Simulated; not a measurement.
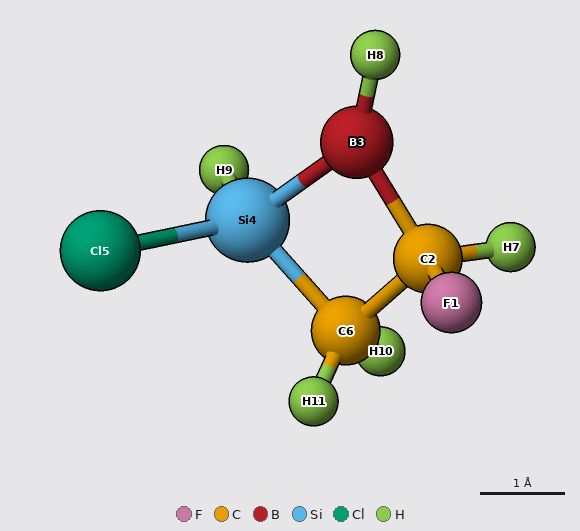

This is the input geometry for a relaxation of C2H5BClFSi. The picture is a ball-and-stick view, seen at a tilt.

The run prepares the start of a later molecular dynamics calculation, from a guessed geometry.

Level of theory: RKS PBE/STO-3G.

Input file:
```yaml
crystal:
  periodic: [false, false, false]
  atoms:
    - { symbol: F, position_ang: [0.6144, -1.749, -1.2551] }
    - { symbol: C, position_ang: [0.7682, -0.8167, -0.2285] }
    - { symbol: B, position_ang: [-0.4084, -0.9886, 0.8868] }
    - { symbol: Si, position_ang: [-0.7891, 0.8639, 0.4817] }
    - { symbol: Cl, position_ang: [-2.7085, 0.9586, -0.5114] }
    - { symbol: C, position_ang: [0.5282, 0.6339, -0.6751] }
    - { symbol: H, position_ang: [1.8123, -0.9435, 0.2117] }
    - { symbol: H, position_ang: [-0.7103, -1.8276, 1.6182] }
    - { symbol: H, position_ang: [-0.6194, 1.8329, 1.6124] }
    - { symbol: H, position_ang: [1.3846, 1.2868, -0.4076] }
    - { symbol: H, position_ang: [0.1934, 0.6924, -1.7125] }
basis:
  gaussian: { orbitals: STO-3G }
hamiltonian:
  xc: pbe
relax:
  f_tol: 0.02
  max_steps: 40
```

Command:
```bash
dft run input.yaml --threads 1 --pin off --max-ram 2048MiB --backend cpu --events-out ev --progress --plain --runs-dir out
```

Where does the relaxation end?

Answer. The largest move after the best rigid fit is that of F1, 0.87 Å. By element the largest moves are F 0.87 Å, H 0.78 Å, Cl 0.77 Å, C 0.20 Å, B 0.18 Å, Si 0.13 Å. Among the contacts that change: Si4–C6 1.768 → 1.902 Å, C2–C6 1.537 → 1.622 Å, Si4–Cl5 2.163 → 2.116 Å, Si4–H9 1.499 → 1.463 Å. Bond angles that change, for instance: B3–Si4–Cl5 108.2° → 120.4°, F1–C2–B3 110.7° → 121.5°, Si4–C6–H10 109.9° → 119.9°. Among other motions, torsion angles change about C2–C6 by about 35°, Si4–C6 by about 25°. Over 18 accepted moves (19 points after the start) the energy falls by 18.0 kcal/mol. The largest force component goes from 3.8 to 0.0082 eV/Å. The line search rejected the trial step at point 14 of the run, counted from 0.

Final geometry:

```xyz
11

F     1.4194   -1.8278   -0.9327
C     0.8823   -0.8348   -0.0899
B    -0.4754   -1.0801    0.7414
Si   -0.8384    0.8489    0.5961
Cl   -2.7441    1.5384   -0.0128
C     0.4120    0.5435   -0.8042
H     1.6680   -0.5121    0.6651
H    -1.0514   -2.0850    0.9682
H    -0.3639    1.7681    1.6305
H     1.2371    1.2585   -0.9715
H    -0.0803    0.3253   -1.7695
```

The end point in the same view:

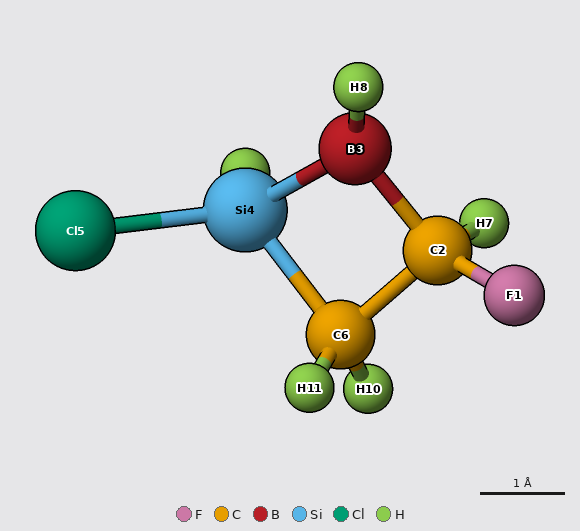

Limits of the set-up: STO-3G is a minimal basis, so the numbers are rough.

Timing: the PBE/STO-3G relaxation behind this (11 atoms in its input) took 71 s (wall time) on one thread of Arm Neoverse V2. The host was shared with other jobs. The program was a development build.
